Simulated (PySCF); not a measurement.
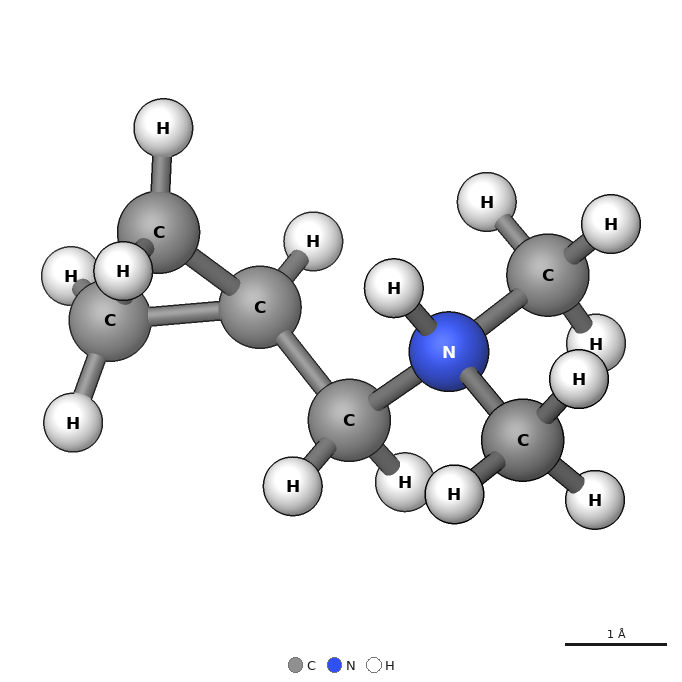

Rendered structure (ball-and-stick style). Every bond is drawn as one stick, whatever its order.

State: charge +1, singlet. Geometry: a frame of a GFN2-xTB molecular-dynamics simulation, not a minimum.

Describe the molecule.

Formula C₆H₁₄N⁺. As SMILES it reads `C[NH+](C)CC1CC1`. Independent rings (smallest set): 1 of 3 members. Coordination, clear cases only: 3 C tetrahedral; 1 N tetrahedral.

Run time: the PBE0/pcSseg-1 NMR shielding run behind this (21 atoms in its input) took 72 s of wall time on one thread (processor not recorded).
